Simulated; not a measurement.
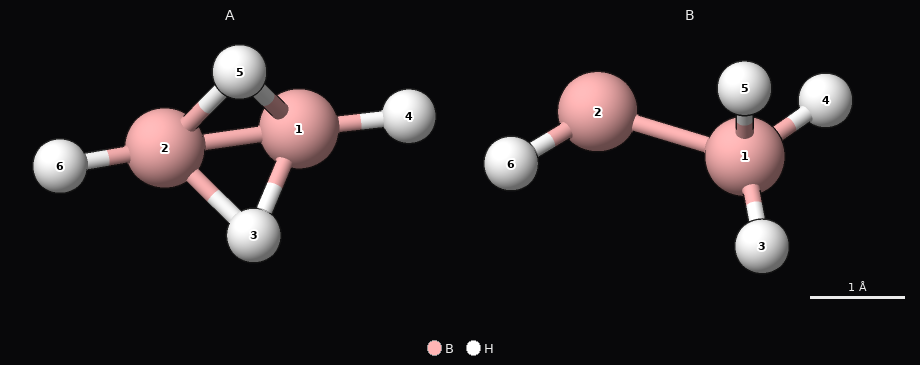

Two geometries of B2H4, drawn at one scale. One is the start of a relaxation, the other its converged end. A ball-and-stick model, seen at a tilt.

Level of theory: UKS PBE0-D4/def2-SVP. Set-up: collinear spin; force threshold 0.02 eV/Å; at most 50 steps.

**Which geometry has the lower energy?**

Structure A is the relaxed one. The run was meant to prepare an end point of a later path (hydrogen shift) calculation, from a guessed geometry; whether the relaxed structure still is that end point isn't judged here. The atom that moves furthest after the best rigid fit is H3 (0.62 Å). Largest moves by element: H 0.62 Å, B 0.61 Å. Among the contacts that change: B2–H3 2.470 → 1.362 Å, B2–H5 2.030 → 1.362 Å, B1–B2 1.680 → 1.476 Å, B1–H3 1.163 → 1.362 Å. Among the angles between lasting bonds that change: B2–B1–H3 119.6° → 57.2°, B2–B1–H4 116.7° → 174.0°, B1–B2–H6 120.6° → 174.0°. The energy falls by 2.760 eV in 11 geometry steps. The largest force component goes from 4.2 to 0.0022 eV/Å. Cost: 12 s on 1 thread of Intel(R) Xeon(R) Platinum 8488C (Sapphire Rapids), on a shared host, peak memory 0.12 GiB.
